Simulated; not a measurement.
**Molecular dynamics of GeH$_{5}$ClO (part 1 of 3)**

- system: GeH$_{5}$ClO
- method: RKS PBE-D4/def2-mTZVP

It belongs to a series of runs on one base structure; here: dynamics from the highest image of the converged band. Figures and captions count atoms from 1; the log counts them from 0 in places.

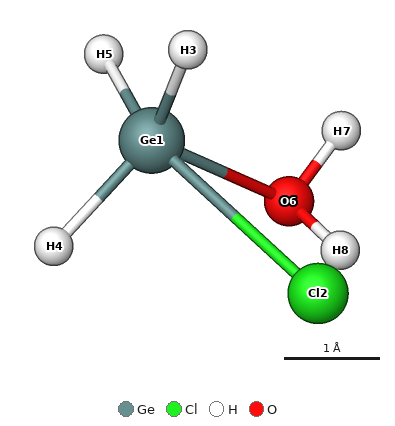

**Figure 1.** The input geometry (ball-and-stick view, seen at a tilt; atoms are numbered from 1 in the order of the input). Sticks mark near contacts. Bond lengths as drawn: Cl–Ge 2.66 Å, Ge–H 1.54 to 1.57 Å, Ge–O 2.06 Å and H–O 0.98 to 1.04 Å.

### Input
```yaml
crystal:
  periodic: [false, false, false]
  atoms:
    - { symbol: Ge, position_ang: [-0.19902, 0.068146, -0.210911] }
    - { symbol: Cl, position_ang: [-0.062325, 0.792272, 2.347537] }
    - { symbol: H, position_ang: [1.073614, -0.725957, 0.141238] }
    - { symbol: H, position_ang: [-0.118181, 1.565239, -0.540512] }
    - { symbol: H, position_ang: [-0.847565, -0.666395, -1.435444] }
    - { symbol: O, position_ang: [-1.968677, -0.335102, 0.770207] }
    - { symbol: H, position_ang: [-2.151889, -1.297244, 0.808308] }
    - { symbol: H, position_ang: [-1.603858, -0.030659, 1.69768] }
basis:
  gaussian: { orbitals: def2-mTZVP }
hamiltonian:
  xc: pbe
  dispersion: d4
md:
  timestep: 0.5
  n_steps: 200
  ensemble: nve
  temperature: 300.0
  initial_velocities: maxwell_boltzmann
  seed: 4011
```

Run on 2 threads of Intel Xeon @ 2.50GHz (Skylake/Cascade Lake), 189 GiB of memory available, shared host.

Run as:
```bash
dft run input.yaml --threads 2 --pin off --max-ram 3072MiB --backend cpu --events-out ev --progress --plain --runs-dir out
```

### Log
```
Engine: dft, x86_64-unknown-linux-gnu
Functional definition: PBE
  parameter kappa = 0.804
  parameter beta = 0.06672455060314922
  exchange = pbe_x(kappa = kappa, mu = beta*pi^2/3)
  correlation = pbe_c(beta = beta)
944 factors; their error is unknown
mean field evaluation 1: about -71148.9870 eV, gradient 5.9e1 eV
mean field evaluation 2: about -71127.5042 eV, gradient 1.2e2 eV
mean field evaluation 4: about -71154.0610 eV, gradient 8.6e0 eV
mean field evaluation 8: about -71154.2064 eV, gradient 1.5e-1 eV
mean field evaluation 16: about -71154.2064 eV, gradient 3.6e-5 eV
mean field -71154.20643679 eV, -2614.8688564986 hartree, gradient 3.6e-5 eV, S^2 0.000000; 0 other end points of the search recorded, 0 dependent functions left out
the calculation of the forces begins
reference -71154.20647393 eV, -2614.8688578635 hartree; 31, 31 occupied and 66, 66 virtual orbitals, 944 factors
md step     0: t =     0.00 fs  T =   300.0 K  F+E_penalty+E_count = -71154.34723028 eV  E_kin = 0.232668 eV  conserved = -71154.11456228 eV  (26 SCF iters)
these checks for a lower state are left out or cut short: starts, cluster_reference, orbital_swaps, neighbouring_geometries, increment
944 factors; their error is unknown
mean field -71154.19835152 eV, -2614.8685593704 hartree, gradient 1.1e-5 eV, S^2 0.000000; 0 other end points of the search recorded, 0 dependent functions left out
the calculation of the forces begins
reference -71154.19838855 eV, -2614.8685607312 hartree; 31, 31 occupied and 66, 66 virtual orbitals, 944 factors
md step     1: t =     0.50 fs  T =   290.0 K  F+E_penalty+E_count = -71154.33937270 eV  E_kin = 0.224918 eV  conserved = -71154.11445434 eV  (31 SCF iters)
[... from here on the SCF iterations and repeated set-up lines of each step are left out, up to the last step ...]
md step     2: t =     1.00 fs  T =   263.0 K  F+E_penalty+E_count = -71154.31798667 eV  E_kin = 0.203949 eV  conserved = -71154.11403817 eV  (30 SCF iters)
md step     3: t =     1.50 fs  T =   227.3 K  F+E_penalty+E_count = -71154.28972616 eV  E_kin = 0.176252 eV  conserved = -71154.11347415 eV  (30 SCF iters)
md step     4: t =     2.00 fs  T =   193.9 K  F+E_penalty+E_count = -71154.26339528 eV  E_kin = 0.150363 eV  conserved = -71154.11303212 eV  (30 SCF iters)
md step     5: t =     2.50 fs  T =   171.4 K  F+E_penalty+E_count = -71154.24586493 eV  E_kin = 0.132951 eV  conserved = -71154.11291359 eV  (30 SCF iters)
md step     6: t =     3.00 fs  T =   162.4 K  F+E_penalty+E_count = -71154.23906166 eV  E_kin = 0.125958 eV  conserved = -71154.11310347 eV  (29 SCF iters)
md step     7: t =     3.50 fs  T =   163.4 K  F+E_penalty+E_count = -71154.24014890 eV  E_kin = 0.126739 eV  conserved = -71154.11340969 eV  (29 SCF iters)
md step     8: t =     4.00 fs  T =   168.5 K  F+E_penalty+E_count = -71154.24434927 eV  E_kin = 0.130711 eV  conserved = -71154.11363778 eV  (29 SCF iters)
md step     9: t =     4.50 fs  T =   173.0 K  F+E_penalty+E_count = -71154.24791733 eV  E_kin = 0.134206 eV  conserved = -71154.11371169 eV  (29 SCF iters)
md step    10: t =     5.00 fs  T =   175.0 K  F+E_penalty+E_count = -71154.24942571 eV  E_kin = 0.135759 eV  conserved = -71154.11366654 eV  (29 SCF iters)
md step    11: t =     5.50 fs  T =   175.1 K  F+E_penalty+E_count = -71154.24935045 eV  E_kin = 0.135772 eV  conserved = -71154.11357864 eV  (30 SCF iters)
md step    12: t =     6.00 fs  T =   174.6 K  F+E_penalty+E_count = -71154.24893173 eV  E_kin = 0.135419 eV  conserved = -71154.11351265 eV  (29 SCF iters)
md step    13: t =     6.50 fs  T =   174.9 K  F+E_penalty+E_count = -71154.24913757 eV  E_kin = 0.135633 eV  conserved = -71154.11350468 eV  (30 SCF iters)
md step    14: t =     7.00 fs  T =   176.0 K  F+E_penalty+E_count = -71154.25004747 eV  E_kin = 0.136482 eV  conserved = -71154.11356586 eV  (29 SCF iters)
md step    15: t =     7.50 fs  T =   176.6 K  F+E_penalty+E_count = -71154.25065095 eV  E_kin = 0.136964 eV  conserved = -71154.11368714 eV  (29 SCF iters)
md step    16: t =     8.00 fs  T =   174.3 K  F+E_penalty+E_count = -71154.24900130 eV  E_kin = 0.135163 eV  conserved = -71154.11383876 eV  (29 SCF iters)
md step    17: t =     8.50 fs  T =   166.0 K  F+E_penalty+E_count = -71154.24273171 eV  E_kin = 0.128767 eV  conserved = -71154.11396498 eV  (27 SCF iters)
md step    18: t =     9.00 fs  T =   149.6 K  F+E_penalty+E_count = -71154.22998509 eV  E_kin = 0.116000 eV  conserved = -71154.11398531 eV  (29 SCF iters)
md step    19: t =     9.50 fs  T =   124.9 K  F+E_penalty+E_count = -71154.21068625 eV  E_kin = 0.096866 eV  conserved = -71154.11382061 eV  (29 SCF iters)
md step    20: t =    10.00 fs  T =    95.7 K  F+E_penalty+E_count = -71154.18770264 eV  E_kin = 0.074248 eV  conserved = -71154.11345475 eV  (29 SCF iters)
md step    21: t =    10.50 fs  T =    69.6 K  F+E_penalty+E_count = -71154.16694497 eV  E_kin = 0.053942 eV  conserved = -71154.11300264 eV  (29 SCF iters)
md step    22: t =    11.00 fs  T =    55.2 K  F+E_penalty+E_count = -71154.15547950 eV  E_kin = 0.042782 eV  conserved = -71154.11269710 eV  (31 SCF iters)
md step    23: t =    11.50 fs  T =    58.3 K  F+E_penalty+E_count = -71154.15798279 eV  E_kin = 0.045243 eV  conserved = -71154.11273969 eV  (29 SCF iters)
md step    24: t =    12.00 fs  T =    78.2 K  F+E_penalty+E_count = -71154.17376824 eV  E_kin = 0.060644 eV  conserved = -71154.11312463 eV  (29 SCF iters)
md step    25: t =    12.50 fs  T =   107.3 K  F+E_penalty+E_count = -71154.19688634 eV  E_kin = 0.083255 eV  conserved = -71154.11363158 eV  (29 SCF iters)
md step    26: t =    13.00 fs  T =   135.9 K  F+E_penalty+E_count = -71154.21939087 eV  E_kin = 0.105388 eV  conserved = -71154.11400326 eV  (29 SCF iters)
md step    27: t =    13.50 fs  T =   156.2 K  F+E_penalty+E_count = -71154.23524409 eV  E_kin = 0.121129 eV  conserved = -71154.11411534 eV  (29 SCF iters)
md step    28: t =    14.00 fs  T =   165.5 K  F+E_penalty+E_count = -71154.24234592 eV  E_kin = 0.128345 eV  conserved = -71154.11400124 eV  (30 SCF iters)
md step    29: t =    14.50 fs  T =   165.6 K  F+E_penalty+E_count = -71154.24218791 eV  E_kin = 0.128414 eV  conserved = -71154.11377349 eV  (29 SCF iters)
md step    30: t =    15.00 fs  T =   160.7 K  F+E_penalty+E_count = -71154.23819996 eV  E_kin = 0.124657 eV  conserved = -71154.11354282 eV  (30 SCF iters)
md step    31: t =    15.50 fs  T =   155.5 K  F+E_penalty+E_count = -71154.23401089 eV  E_kin = 0.120630 eV  conserved = -71154.11338106 eV  (31 SCF iters)
md step    32: t =    16.00 fs  T =   153.3 K  F+E_penalty+E_count = -71154.23225020 eV  E_kin = 0.118930 eV  conserved = -71154.11331991 eV  (31 SCF iters)
md step    33: t =    16.50 fs  T =   155.5 K  F+E_penalty+E_count = -71154.23397716 eV  E_kin = 0.120615 eV  conserved = -71154.11336188 eV  (31 SCF iters)
md step    34: t =    17.00 fs  T =   161.3 K  F+E_penalty+E_count = -71154.23860719 eV  E_kin = 0.125120 eV  conserved = -71154.11348754 eV  (30 SCF iters)
md step    35: t =    17.50 fs  T =   168.4 K  F+E_penalty+E_count = -71154.24423569 eV  E_kin = 0.130582 eV  conserved = -71154.11365387 eV  (29 SCF iters)
md step    36: t =    18.00 fs  T =   173.5 K  F+E_penalty+E_count = -71154.24836872 eV  E_kin = 0.134579 eV  conserved = -71154.11378992 eV  (27 SCF iters)
md step    37: t =    18.50 fs  T =   174.4 K  F+E_penalty+E_count = -71154.24907893 eV  E_kin = 0.135270 eV  conserved = -71154.11380861 eV  (29 SCF iters)
md step    38: t =    19.00 fs  T =   171.1 K  F+E_penalty+E_count = -71154.24634186 eV  E_kin = 0.132688 eV  conserved = -71154.11365414 eV  (29 SCF iters)
md step    39: t =    19.50 fs  T =   166.9 K  F+E_penalty+E_count = -71154.24279347 eV  E_kin = 0.129419 eV  conserved = -71154.11337442 eV  (30 SCF iters)
md step    40: t =    20.00 fs  T =   167.3 K  F+E_penalty+E_count = -71154.24287463 eV  E_kin = 0.129729 eV  conserved = -71154.11314524 eV  (30 SCF iters)
md step    41: t =    20.50 fs  T =   176.6 K  F+E_penalty+E_count = -71154.25013035 eV  E_kin = 0.136965 eV  conserved = -71154.11316580 eV  (30 SCF iters)
md step    42: t =    21.00 fs  T =   194.4 K  F+E_penalty+E_count = -71154.26427526 eV  E_kin = 0.150798 eV  conserved = -71154.11347758 eV  (29 SCF iters)
md step    43: t =    21.50 fs  T =   215.0 K  F+E_penalty+E_count = -71154.28060971 eV  E_kin = 0.166708 eV  conserved = -71154.11390170 eV  (29 SCF iters)
md step    44: t =    22.00 fs  T =   230.1 K  F+E_penalty+E_count = -71154.29264551 eV  E_kin = 0.178461 eV  conserved = -71154.11418467 eV  (29 SCF iters)
md step    45: t =    22.50 fs  T =   234.3 K  F+E_penalty+E_count = -71154.29587256 eV  E_kin = 0.181677 eV  conserved = -71154.11419561 eV  (29 SCF iters)
md step    46: t =    23.00 fs  T =   226.7 K  F+E_penalty+E_count = -71154.28981615 eV  E_kin = 0.175831 eV  conserved = -71154.11398509 eV  (29 SCF iters)
md step    47: t =    23.50 fs  T =   211.1 K  F+E_penalty+E_count = -71154.27743081 eV  E_kin = 0.163733 eV  conserved = -71154.11369793 eV  (29 SCF iters)
md step    48: t =    24.00 fs  T =   192.8 K  F+E_penalty+E_count = -71154.26299391 eV  E_kin = 0.149533 eV  conserved = -71154.11346058 eV  (28 SCF iters)
md step    49: t =    24.50 fs  T =   176.4 K  F+E_penalty+E_count = -71154.25015161 eV  E_kin = 0.136822 eV  conserved = -71154.11332990 eV  (29 SCF iters)
md step    50: t =    25.00 fs  T =   164.6 K  F+E_penalty+E_count = -71154.24094914 eV  E_kin = 0.127643 eV  conserved = -71154.11330648 eV  (28 SCF iters)
md step    51: t =    25.50 fs  T =   157.8 K  F+E_penalty+E_count = -71154.23572970 eV  E_kin = 0.122360 eV  conserved = -71154.11336938 eV  (29 SCF iters)
md step    52: t =    26.00 fs  T =   154.6 K  F+E_penalty+E_count = -71154.23343132 eV  E_kin = 0.119937 eV  conserved = -71154.11349433 eV  (30 SCF iters)
md step    53: t =    26.50 fs  T =   152.6 K  F+E_penalty+E_count = -71154.23201220 eV  E_kin = 0.118366 eV  conserved = -71154.11364664 eV  (29 SCF iters)
md step    54: t =    27.00 fs  T =   148.7 K  F+E_penalty+E_count = -71154.22907617 eV  E_kin = 0.115310 eV  conserved = -71154.11376577 eV  (29 SCF iters)
md step    55: t =    27.50 fs  T =   140.7 K  F+E_penalty+E_count = -71154.22287790 eV  E_kin = 0.109110 eV  conserved = -71154.11376832 eV  (27 SCF iters)
md step    56: t =    28.00 fs  T =   129.0 K  F+E_penalty+E_count = -71154.21360410 eV  E_kin = 0.100014 eV  conserved = -71154.11359013 eV  (29 SCF iters)
md step    57: t =    28.50 fs  T =   117.3 K  F+E_penalty+E_count = -71154.20425323 eV  E_kin = 0.090993 eV  conserved = -71154.11326055 eV  (30 SCF iters)
md step    58: t =    29.00 fs  T =   112.3 K  F+E_penalty+E_count = -71154.20004137 eV  E_kin = 0.087097 eV  conserved = -71154.11294410 eV  (29 SCF iters)
md step    59: t =    29.50 fs  T =   119.9 K  F+E_penalty+E_count = -71154.20582795 eV  E_kin = 0.092961 eV  conserved = -71154.11286723 eV  (29 SCF iters)
md step    60: t =    30.00 fs  T =   141.3 K  F+E_penalty+E_count = -71154.22273528 eV  E_kin = 0.109589 eV  conserved = -71154.11314616 eV  (29 SCF iters)
md step    61: t =    30.50 fs  T =   171.2 K  F+E_penalty+E_count = -71154.24646392 eV  E_kin = 0.132787 eV  conserved = -71154.11367650 eV  (29 SCF iters)
md step    62: t =    31.00 fs  T =   199.4 K  F+E_penalty+E_count = -71154.26887020 eV  E_kin = 0.154663 eV  conserved = -71154.11420671 eV  (30 SCF iters)
md step    63: t =    31.50 fs  T =   215.7 K  F+E_penalty+E_count = -71154.28176235 eV  E_kin = 0.167252 eV  conserved = -71154.11451085 eV  (29 SCF iters)
md step    64: t =    32.00 fs  T =   213.9 K  F+E_penalty+E_count = -71154.28040878 eV  E_kin = 0.165916 eV  conserved = -71154.11449322 eV  (29 SCF iters)
md step    65: t =    32.50 fs  T =   194.6 K  F+E_penalty+E_count = -71154.26512034 eV  E_kin = 0.150937 eV  conserved = -71154.11418288 eV  (29 SCF iters)
md step    66: t =    33.00 fs  T =   164.0 K  F+E_penalty+E_count = -71154.24085576 eV  E_kin = 0.127168 eV  conserved = -71154.11368816 eV  (29 SCF iters)
md step    67: t =    33.50 fs  T =   131.9 K  F+E_penalty+E_count = -71154.21548942 eV  E_kin = 0.102324 eV  conserved = -71154.11316551 eV  (29 SCF iters)
md step    68: t =    34.00 fs  T =   108.9 K  F+E_penalty+E_count = -71154.19728775 eV  E_kin = 0.084497 eV  conserved = -71154.11279087 eV  (29 SCF iters)
md step    69: t =    34.50 fs  T =   102.4 K  F+E_penalty+E_count = -71154.19213185 eV  E_kin = 0.079426 eV  conserved = -71154.11270536 eV  (30 SCF iters)
md step    70: t =    35.00 fs  T =   114.0 K  F+E_penalty+E_count = -71154.20135353 eV  E_kin = 0.088405 eV  conserved = -71154.11294809 eV  (30 SCF iters)
md step    71: t =    35.50 fs  T =   138.9 K  F+E_penalty+E_count = -71154.22118204 eV  E_kin = 0.107758 eV  conserved = -71154.11342416 eV  (29 SCF iters)
md step    72: t =    36.00 fs  T =   168.0 K  F+E_penalty+E_count = -71154.24425201 eV  E_kin = 0.130315 eV  conserved = -71154.11393682 eV  (29 SCF iters)
md step    73: t =    36.50 fs  T =   191.3 K  F+E_penalty+E_count = -71154.26266803 eV  E_kin = 0.148401 eV  conserved = -71154.11426696 eV  (29 SCF iters)
md step    74: t =    37.00 fs  T =   202.6 K  F+E_penalty+E_count = -71154.27139070 eV  E_kin = 0.157123 eV  conserved = -71154.11426760 eV  (27 SCF iters)
md step    75: t =    37.50 fs  T =   201.8 K  F+E_penalty+E_count = -71154.27044656 eV  E_kin = 0.156495 eV  conserved = -71154.11395107 eV  (29 SCF iters)
md step    76: t =    38.00 fs  T =   194.9 K  F+E_penalty+E_count = -71154.26465582 eV  E_kin = 0.151141 eV  conserved = -71154.11351435 eV  (30 SCF iters)
md step    77: t =    38.50 fs  T =   190.0 K  F+E_penalty+E_count = -71154.26059615 eV  E_kin = 0.147361 eV  conserved = -71154.11323534 eV  (29 SCF iters)
md step    78: t =    39.00 fs  T =   192.3 K  F+E_penalty+E_count = -71154.26243849 eV  E_kin = 0.149166 eV  conserved = -71154.11327229 eV  (29 SCF iters)
md step    79: t =    39.50 fs  T =   201.2 K  F+E_penalty+E_count = -71154.26958713 eV  E_kin = 0.156040 eV  conserved = -71154.11354668 eV  (30 SCF iters)
md step    80: t =    40.00 fs  T =   211.4 K  F+E_penalty+E_count = -71154.27778900 eV  E_kin = 0.163952 eV  conserved = -71154.11383724 eV  (29 SCF iters)
md step    81: t =    40.50 fs  T =   217.2 K  F+E_penalty+E_count = -71154.28240860 eV  E_kin = 0.168439 eV  conserved = -71154.11396930 eV  (29 SCF iters)
md step    82: t =    41.00 fs  T =   215.6 K  F+E_penalty+E_count = -71154.28113332 eV  E_kin = 0.167222 eV  conserved = -71154.11391161 eV  (29 SCF iters)
md step    83: t =    41.50 fs  T =   207.4 K  F+E_penalty+E_count = -71154.27460581 eV  E_kin = 0.160868 eV  conserved = -71154.11373748 eV  (29 SCF iters)
md step    84: t =    42.00 fs  T =   195.8 K  F+E_penalty+E_count = -71154.26542787 eV  E_kin = 0.151889 eV  conserved = -71154.11353906 eV  (30 SCF iters)
md step    85: t =    42.50 fs  T =   184.9 K  F+E_penalty+E_count = -71154.25676772 eV  E_kin = 0.143395 eV  conserved = -71154.11337279 eV  (30 SCF iters)
md step    86: t =    43.00 fs  T =   178.1 K  F+E_penalty+E_count = -71154.25141997 eV  E_kin = 0.138165 eV  conserved = -71154.11325516 eV  (29 SCF iters)
md step    87: t =    43.50 fs  T =   178.2 K  F+E_penalty+E_count = -71154.25143413 eV  E_kin = 0.138242 eV  conserved = -71154.11319184 eV  (29 SCF iters)
md step    88: t =    44.00 fs  T =   186.6 K  F+E_penalty+E_count = -71154.25792355 eV  E_kin = 0.144715 eV  conserved = -71154.11320849 eV  (29 SCF iters)
md step    89: t =    44.50 fs  T =   202.8 K  F+E_penalty+E_count = -71154.27064455 eV  E_kin = 0.157298 eV  conserved = -71154.11334640 eV  (28 SCF iters)
md step    90: t =    45.00 fs  T =   224.1 K  F+E_penalty+E_count = -71154.28744201 eV  E_kin = 0.173833 eV  conserved = -71154.11360942 eV  (28 SCF iters)
md step    91: t =    45.50 fs  T =   245.5 K  F+E_penalty+E_count = -71154.30432458 eV  E_kin = 0.190419 eV  conserved = -71154.11390529 eV  (29 SCF iters)
md step    92: t =    46.00 fs  T =   261.6 K  F+E_penalty+E_count = -71154.31693845 eV  E_kin = 0.202872 eV  conserved = -71154.11406694 eV  (28 SCF iters)
```

The PBE-D4/def2-mTZVP dynamics run behind this (8 atoms in its input) took 16 min of wall time on 2 threads of Intel Xeon at 2.5 GHz (Skylake/Cascade Lake). The machine was shared, so the time is rough. The program was a development build.
